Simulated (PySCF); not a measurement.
## Atomic calculation, with input and output: Fe²⁺

Fe²⁺, configuration 1s2 2s2 2p6 3s2 3p6 3d5 4s1, multiplicity 5. Computed at this level: unrestricted TPSSh, x2c-TZVPPall plus 1 even-tempered diffuse shell per l, spin-free X2C-1e, Gaussian nucleus (PySCF).

Results in brief:

```
      quantity                      value
       outcome                  converged
  total energy         −1271.5191 hartree
          ⟨S²⟩                      7.001
SCF iterations                          5
      hardware  1 CPU thread, shared host
      CPU time    3.1 s (integrals apart)
```

Notes:

The driver held the occupations shell by shell, and empty d levels lie below the filled 4s. The script shown fixes the counts by irreducible representation only, so by itself it can fall to another configuration. This is not the ground configuration of the species. ⟨S²⟩ is 7.00 where a pure state of this multiplicity has 6.00, so the determinant is spin-contaminated.

Input:
```python
from pyscf import gto, scf, dft, mp, cc
import basis_set_exchange as bse
mol = gto.M(atom="Fe 0 0 0", charge=2, spin=4, symmetry="D2h",
            basis=gto.basis.parse(bse.get_basis("x2c-TZVPPall", elements=["Fe"], fmt="nwchem", augment_diffuse=1)),
            nucmod="G")
mf = dft.UKS(mol, xc="TPSSH").sfx2c1e()
mf.irrep_nelec = {'Ag': (5, 4), 'B1g': (1, 0), 'B2g': (1, 0), 'B3g': (1, 0), 'B1u': (2, 2), 'B2u': (2, 2), 'B3u': (2, 2)}
mf.kernel()
```

The script is an equivalent of what the driver set up; the driver started from orbitals of its own, so the log can be shorter than this script's would be, and it computed the properties (radii, ⟨L²⟩, response) afterwards. It held the occupations shell by shell, which the script's counts by irreducible representation don't always enforce.

Log (extracts):
```
damping factor = 0
level_shift factor = 0
DIIS = <class 'pyscf.scf.diis.CDIIS'>
diis_start_cycle = 1
diis_space = 10
diis_damp = 0
SCF conv_tol = 1e-09
SCF conv_tol_grad = None
number electrons alpha = 14  beta = 10
XC functionals = TPSSH
    V. N. Staroverov, G. E. Scuseria, J. Tao, and J. P. Perdew.,  J. Chem. Phys. 119, 12129 (2003)
cycle= 1 E= -1271.51876948134  delta_E= -0.00612  |g|= 0.045  |ddm|= 0.171
cycle= 2 E= -1271.51882332839  delta_E= -5.38e-05  |g|= 0.0412  |ddm|= 0.0567
cycle= 3 E= -1271.51912209081  delta_E= -0.000299  |g|= 0.000763  |ddm|= 0.018
cycle= 4 E= -1271.5191221989  delta_E= -1.08e-07  |g|= 2.2e-05  |ddm|= 0.00131
cycle= 5 E= -1271.51912219901  delta_E= -1.09e-10  |g|= 2.94e-06  |ddm|= 1.33e-05
converged SCF energy = -1271.51912219901  <S^2> = 7.0006645  2S+1 = 5.3854116
```

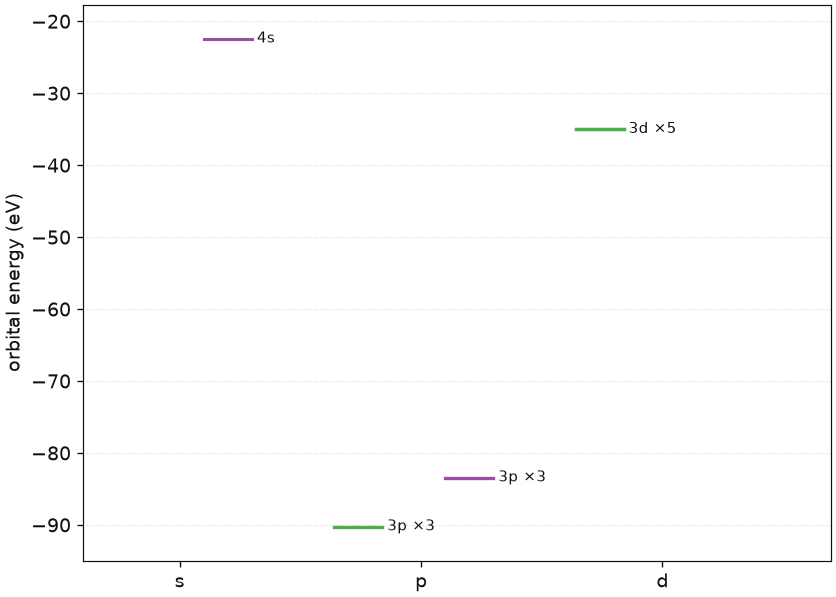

**Figure 1.** Orbital energies of the mean field, from the top down to −90.2 eV, by angular momentum, α spin at the left of each column and β at the right; ×n counts the orbitals under one label. Empty levels that the record names by l alone aren't drawn. The highest filled orbital is 4s β at −22.4 eV, the lowest empty one d β at −27.1 eV.
